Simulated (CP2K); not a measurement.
# GFN2-xTB run of C2H4S (thiirane)

Aim: the vertical ionisation energy of C2H4S (thiirane) at GFN2-xTB, from 2 runs. 

The calculation is run with CP2K 2026.2.

1 further run of the same task is left out (set aside as unsound or not needed).

### 1 Starting point

The species is C2H4S (7 atoms), meant as a singlet with charge 0. SMILES: `C1CS1`. Geometry: relaxed at PBE0-D4/def2-TZVP.

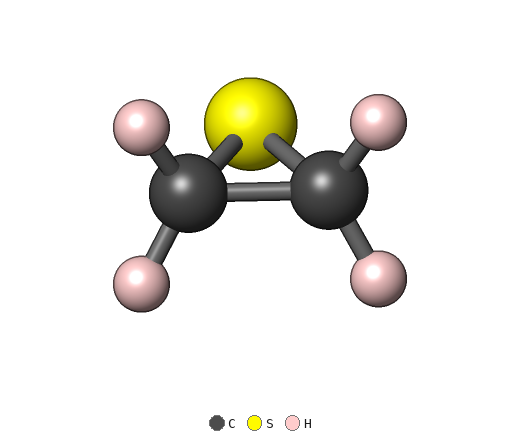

The structure, seen from a chosen angle (carbon dark grey, sulfur yellow, hydrogen pink).

### 2 The energy at GFN2-xTB

The input, gas.inp:

```
&GLOBAL
 PROJECT_NAME gas
 RUN_TYPE ENERGY
 PRINT_LEVEL MEDIUM
&END GLOBAL
&FORCE_EVAL
 METHOD Quickstep
 &DFT
  &QS
   METHOD XTB
   EPS_DEFAULT 1.0E-10
   &XTB
    GFN_TYPE TBLITE
    &TBLITE
     METHOD GFN2
    &END TBLITE
    CHECK_ATOMIC_CHARGES F
   &END XTB
  &END QS
  &POISSON
   PERIODIC NONE
   POISSON_SOLVER ANALYTIC
  &END POISSON
  ! self-consistent field
  &SCF
   SCF_GUESS ATOMIC
   EPS_SCF 1.0E-06
   MAX_SCF 150
   ADDED_MOS 2
   &DIAGONALIZATION
    ALGORITHM STANDARD
   &END DIAGONALIZATION
   &MIXING
    METHOD DIRECT_P_MIXING
    ALPHA 0.4
   &END MIXING
   &SMEAR ON
    METHOD FERMI_DIRAC
    ELECTRONIC_TEMPERATURE [K] 300
   &END SMEAR
  &END SCF
  ! extra output
  &PRINT
   &MOMENTS
    PERIODIC F
    REFERENCE COM
    MAX_MOMENT 1
   &END MOMENTS
   &MO ON
    ENERGIES T
    OCCUPATION_NUMBERS T
    NDIGITS 6
    &EACH
     QS_SCF 0
    &END EACH
    ADD_LAST NUMERIC
   &END MO
   &HIRSHFELD OFF
   &END HIRSHFELD
  &END PRINT
 &END DFT
 ! atoms, cell and kinds
 &SUBSYS
  ! box in angstrom
  &CELL
   ABC 10.5 10 10.5
   PERIODIC NONE
  &END CELL
  &COORD
   C     -0.515770     0.123480    -0.520180
   C      0.600760    -0.036080     0.435470
   S     -0.898110    -0.923600     0.895080
   H     -0.448740    -0.388430    -1.473330
   H     -1.032050     1.076250    -0.547280
   H      0.855300     0.806520     1.068140
   H      1.438610    -0.658150     0.142080
  &END COORD
  &TOPOLOGY
   &CENTER_COORDINATES
   &END CENTER_COORDINATES
  &END TOPOLOGY
 &END SUBSYS
&END FORCE_EVAL
```

Launch:

```console
OMP_NUM_THREADS=1 cp2k.psmp -i gas.inp -o gas.out
```

Standard output:

```text
CP2K| version string:                                       CP2K version 2026.2
 CP2K| Input file name                                                   gas.inp

 GLOBAL| Basis set file name                                           BASIS_SET
 GLOBAL| Potential file name                                           POTENTIAL
 GLOBAL| Coordinate file name                                      __STD_INPUT__
 GLOBAL| Method name                                                        CP2K
 GLOBAL| Project name                                                        gas
 GLOBAL| Run type                                                         ENERGY
 GLOBAL| FFT library                                                       FFTW3
 GLOBAL| Diagonalization library                                       ScaLAPACK
 GLOBAL| Global print level                                               MEDIUM
 GLOBAL| Total number of message passing processes                             1
 GLOBAL| Number of threads for this process                                    1
 GLOBAL| CPU model name                                                  UNKNOWN

 CELL| Volume [angstrom^3]:                                          1102.500000
 CELL| Vector a [angstrom]:      10.500     0.000     0.000   |a| =    10.500000
 CELL| Vector b [angstrom]:       0.000    10.000     0.000   |b| =    10.000000
 CELL| Vector c [angstrom]:       0.000     0.000    10.500   |c| =    10.500000
 CELL| Angle (b,c), alpha [degree]:                                    90.000000
 CELL| Angle (a,c), beta  [degree]:                                    90.000000
 CELL| Angle (a,b), gamma [degree]:                                    90.000000
 CELL| Numerically orthorhombic:                                             YES
 CELL| Periodicity                                                          NONE

 GENERATE|  Preliminary Number of Bonds generated:                             0
 GENERATE|  Achieved consistency in connectivity generation.

                  #####   #####        #     #   #     #       #
                 #     # #     #      #    ##### #     #   # #####  ####
                 #     # #           #       #   ###   #       #   #    #
                 #     #  #####     #        #   #  #  #   #   #   ######
                 #   # #       #   #         #   #   # #   #   #   #
                 #    #  #     #  #          #   #  #  # # #   #    #   #
                  #### #  #####  #           #   ###   ##  #   #     ###

                                   GFN2-xTB
                                 Version 0.0
                            Johann V. Pototschnig

 xTB| Parameter file                                             xTB1_parameters
 xTB| Basis expansion STO-NG                                                   6
 xTB| Basis expansion STO-NG for Hydrogen                                      4
 xTB| Repulsive pair potential accuracy                               0.1000E-09
 xTB| Repulsive enhancement factor                                      0.000000
 xTB| Halogen interaction potential                                            T
 xTB| Halogen interaction potential cutoff radius                         20.000
 xTB| Nonbonded interactions                                                   F
 xTB| vdW potential type:                                              DFTD3(BJ)
 xTB| D3 Dispersion: Parameter                                         dftd3.dat
 xTB| Huckel constants ks kp kd                        1.850     2.250     2.000
 xTB| Huckel constants ksp k2sh                                  2.080     2.850
 xTB| Mataga-Nishimoto exponent                                            2.000
 xTB| Repulsion potential exponent                                         1.500
 xTB| Coordination number scaling kcn(s) kcn(p) kc     0.006    -0.003    -0.005
 xTB| Electronegativity scaling                                           -0.007
 xTB| Halogen potential scaling kxr kx2                          1.300     0.440
 xTB| SCC mixer:                                                       AUTO
 xTB| tblite accuracy:                                                 1.000E+00
 xTB| tblite SCC mixer damping:                                            0.400
 xTB| tblite SCC mixer iterations:                                           250
 xTB| tblite SCC mixer memory:                                               250
 xTB| tblite SCC mixer solver:                                         GVD
 xTB| tblite SCC mixer omega0:                                         1.000E-02
 xTB| tblite SCC mixer min weight:                                     1.000E+00
 xTB| tblite SCC mixer max weight:                                     1.000E+05
 xTB| tblite SCC mixer weight factor:                                  1.000E-02

 ATOMIC KIND INFORMATION

  1. Atomic kind: C                                     Number of atoms:       2

     Orbital Basis Set                                                 C _STO-4G

       Number of orbital shell sets:                                           2
       Number of orbital shells:                                               2
       Number of primitive Cartesian functions:                                8
       Number of Cartesian basis functions:                                    4
       Number of spherical basis functions:                                    4
       Norm type:                                                              3

     AE Potential information for                                         Carbon
       Gaussian exponent of the core charge distribution:               3.373250
       Electronic configuration (s p d ...):                       2   2   0   0

  2. Atomic kind: S                                     Number of atoms:       1

     Orbital Basis Set                                                 S _STO-4G

       Number of orbital shell sets:                                           3
       Number of orbital shells:                                               3
       Number of primitive Cartesian functions:                               11
       Number of Cartesian basis functions:                                   10
       Number of spherical basis functions:                                    9
       Norm type:                                                              3

     AE Potential information for                                         Sulfur
       Gaussian exponent of the core charge distribution:               1.922338
       Electronic configuration (s p d ...):                       2   4   0   0

  3. Atomic kind: H                                     Number of atoms:       4

     Orbital Basis Set                                                 H _STO-3G

       Number of orbital shell sets:                                           1
       Number of orbital shells:                                               1
       Number of primitive Cartesian functions:                                3
       Number of Cartesian basis functions:                                    1
       Number of spherical basis functions:                                    1
       Norm type:                                                              3

     AE Potential information for                                       Hydrogen
       Gaussian exponent of the core charge distribution:              12.500000
       Electronic configuration (s p d ...):                       1   0   0   0

 MOLECULE KIND INFORMATION

 All atoms are their own molecule, skipping detailed information

 TOTAL NUMBERS AND MAXIMUM NUMBERS

  Total number of            - Atomic kinds:                                   3
                             - Atoms:                                          7
                             - Shell sets:                                    11
                             - Shells:                                        11
                             - Primitive Cartesian functions:                 39
                             - Cartesian basis functions:                     22
                             - Spherical basis functions:                     21

  Maximum angular momentum of the orbital basis functions:                     2

 MODULE QUICKSTEP: ATOMIC COORDINATES IN ANGSTROM

   Atom Kind Element         X             Y             Z       Z(eff)     Mass
      1    1 C     6      4.530950      5.047155      4.932415   4.0000  12.0107
      2    1 C     6      5.647480      4.887595      5.888065   4.0000  12.0107
      3    2 S    16      4.148610      4.000075      6.347675   6.0000  32.0650
      4    3 H     1      4.597980      4.535245      3.979265   1.0000   1.0079
      5    3 H     1      4.014670      5.999925      4.905315   1.0000   1.0079
      6    3 H     1      5.902020      5.730195      6.520735   1.0000   1.0079
      7    3 H     1      6.485330      4.265525      5.594675   1.0000   1.0079

 SCF PARAMETERS         Density guess:                                    ATOMIC
                        --------------------------------------------------------
                        max_scf:                                             150
                        max_scf_history:                                       0
                        max_diis:                                              4
                        --------------------------------------------------------
                        eps_scf:                                        1.00E-06
                        eps_scf_history:                                0.00E+00
                        eps_diis:                                       1.00E-01
                        eps_eigval:                                     1.00E-05
                        --------------------------------------------------------
                        level_shift [a.u.]:                             0.000000
                        added MOs                                        12    0
                        --------------------------------------------------------
                        Mixing method:                           DIRECT_P_MIXING
                        --------------------------------------------------------
                        Smear method:                                FERMI_DIRAC
                        Electronic temperature [K]:                        300.0
                        Electronic temperature [a.u.]:                  9.50E-04
                        Accuracy threshold:                             1.00E-10
                        --------------------------------------------------------
                        No outer SCF

 PW_GRID| Information for grid number                                          1
 PW_GRID| Cutoff [a.u.]                                                      1.0
 PW_GRID| spherical cutoff:                                                   NO
 PW_GRID|   Bounds   1             -4       4                Points:           9
 PW_GRID|   Bounds   2             -4       4                Points:           9
 PW_GRID|   Bounds   3             -4       4                Points:           9
 PW_GRID| Volume element (a.u.^3)   10.21         Volume (a.u.^3)      7440.0389
 PW_GRID| Grid span                                                    FULLSPACE

 POISSON| Solver                                                        ANALYTIC
 POISSON| Periodicity                                                       NONE

 Extrapolation method: initial_guess

 Number of electrons:                                                         18
 Number of occupied orbitals:                                                  9
 Number of molecular orbitals:                                                21

 Number of orbital functions:                                                 21
 Number of independent orbital functions:                                     21

 SCF WAVEFUNCTION OPTIMIZATION

  Step     Update method      Time    Convergence         Total energy    Change
  ------------------------------------------------------------------------------
     1 TBLite/Diag 0.40E+00    0.0     0.24544746        -9.5120315852 -9.51E+00
     2 TBLite/Diag 0.40E+00    0.0     0.18178538        -9.5317149813 -1.97E-02
     3 TBLite/Diag 0.40E+00    0.0     0.04204498        -9.5347833985 -3.07E-03
     4 TBLite/Diag 0.40E+00    0.0     0.00948718        -9.5348507025 -6.73E-05
     5 TBLite/Diag 0.40E+00    0.0     0.00053326        -9.5348520136 -1.31E-06
     6 TBLite/Diag 0.40E+00    0.0     0.00069652        -9.5348520589 -4.52E-08
     7 TBLite/Diag 0.40E+00    0.0     0.00036127        -9.5348522363 -1.77E-07
     8 TBLite/Diag 0.40E+00    0.0     0.00002475        -9.5348522381 -1.81E-09
     9 TBLite/Diag 0.40E+00    0.0     0.00000411        -9.5348522382 -1.90E-11
    10 TBLite/Diag 0.40E+00    0.0     0.00000263        -9.5348522382 -6.46E-12
    11 TBLite/Diag 0.40E+00    0.0     0.00000055        -9.5348522382 -5.42E-13

  *** SCF run converged in    11 steps ***

  Core Hamiltonian energy:                                     -9.65115862204400
  Repulsive potential energy:                                   0.10551594049423
  Electrostatic energy:                                         0.01366272503666
  Self-consistent dispersion energy:                           -0.00287256295912
  Non-self consistent dispersion energy:                        0.00000028131108
  Correction for halogen bonding:                               0.00000000000000
  Electronic entropic energy:                                  -0.00000000000000
  Fermi energy:                                                -0.26227034533724

  Total energy:                                                -9.53485223816115
  Total energy (extrapolated to T->0):                         -9.53485223816115

 MULLIKEN POPULATION ANALYSIS

  # Atom   Element   Kind        Atomic population                    Net charge
       1     C          1                 4.005133                     -0.005133
       2     C          1                 4.005134                     -0.005134
       3     S          2                 6.203437                     -0.203437
       4     H          3                 0.946574                      0.053426
       5     H          3                 0.946575                      0.053425
       6     H          3                 0.946574                      0.053426
       7     H          3                 0.946574                      0.053426
 # Total charge                          18.000000                      0.000000

 TB_DIPOLE| Dipole type                                             non-periodic
 TB_DIPOLE| Ref. Point [Bohr]       8.68954823       8.43297589      11.14841993
 TB_DIPOLE| Moment [a.u.]           0.42653895       0.43864290      -0.42510038
 TB_DIPOLE| Moment [Debye]          1.08415378       1.11491894      -1.08049729
 TB_DIPOLE| Derivative [a.u.]       0.00000000       0.00000000       0.00000000

 MO| EIGENVALUES AND OCCUPATION NUMBERS
 MO|
 MO|  Index      Eigenvalue [a.u.]        Eigenvalue [eV]             Occupation
 MO|      1              -0.718362             -19.547620               2.000000
 MO|      2              -0.635481             -17.292313               2.000000
 MO|      3              -0.594698             -16.182550               2.000000
 MO|      4              -0.546444             -14.869491               2.000000
 MO|      5              -0.525627             -14.303037               2.000000
 MO|      6              -0.479991             -13.061222               2.000000
 MO|      7              -0.467614             -12.724431               2.000000
 MO|      8              -0.441943             -12.025884               2.000000
 MO|      9              -0.364229              -9.911164               2.000000
 MO|     10              -0.229344              -6.240776               0.000000
 MO|     11              -0.157116              -4.275344               0.000000
 MO|     12              -0.001307              -0.035575               0.000000
 MO|     13               0.002577               0.070118               0.000000
 MO|     14               0.011552               0.314335               0.000000
 MO|     15               0.025397               0.691096               0.000000
 MO|     16               0.145041               3.946766               0.000000
 MO|     17               0.181244               4.931897               0.000000
 MO|     18               0.189307               5.151296               0.000000
 MO|     19               0.296111               8.057600               0.000000
 MO|     20               0.325896               8.868092               0.000000
 MO|     21               0.377900              10.283183               0.000000
 MO| Sum:                                                              18.000000
 MO| E(Fermi):           -0.262270 a.u.         -7.136739 eV
 MO| Band gap:            0.134884 a.u.          3.670388 eV

 ENERGY| Total FORCE_EVAL ( QS ) energy [hartree]             -9.534852238161150

 MEMORY| Estimated peak process memory [MiB]                                 139

 -------------------------------------------------------------------------------
 ----                             MULTIGRID INFO                            ----
 -------------------------------------------------------------------------------
 total grid count     :           506              cutoff [a.u.]            1.00

 -------------------------------------------------------------------------------
 -                                                                             -
 -                                T I M I N G                                  -
 -                                                                             -
 -------------------------------------------------------------------------------
 SUBROUTINE                       CALLS  ASD         SELF TIME        TOTAL TIME
                                MAXIMUM       AVERAGE  MAXIMUM  AVERAGE  MAXIMUM
 CP2K                                 1  1.0    0.003    0.003    0.026    0.026
 qs_energies                          1  2.0    0.000    0.000    0.019    0.019
 scf_env_do_scf                       1  3.0    0.000    0.000    0.016    0.016
 scf_env_do_scf_inner_loop           11  4.0    0.002    0.002    0.016    0.016
 qs_scf_new_mos                      11  5.0    0.000    0.000    0.011    0.011
 calculate_dm_sparse                 12  6.0    0.000    0.000    0.007    0.007
 cp_dbcsr_plus_fm_fm_t               12  7.0    0.000    0.000    0.007    0.007
 dbcsr_multiply_generic              12  8.0    0.000    0.000    0.005    0.005
 qs_init_subsys                       1  2.0    0.001    0.001    0.003    0.003
 make_m2s                            24  9.0    0.000    0.000    0.003    0.003
 copy_dbcsr_to_fm                    23  6.3    0.000    0.000    0.003    0.003
 qs_ks_update_qs_env                 11  5.0    0.000    0.000    0.002    0.002
 rebuild_ks_matrix                   11  6.0    0.000    0.000    0.002    0.002
 build_tblite_ks_matrix              11  7.0    0.002    0.002    0.002    0.002
 qs_diis_b_step                      10  6.0    0.000    0.000    0.002    0.002
 -------------------------------------------------------------------------------

 -------------------------------------------------------------------------------
```

It took 0.26 s on 1 thread of Arm Neoverse V1, shared host.

(Part 1 of 2 ends here.)
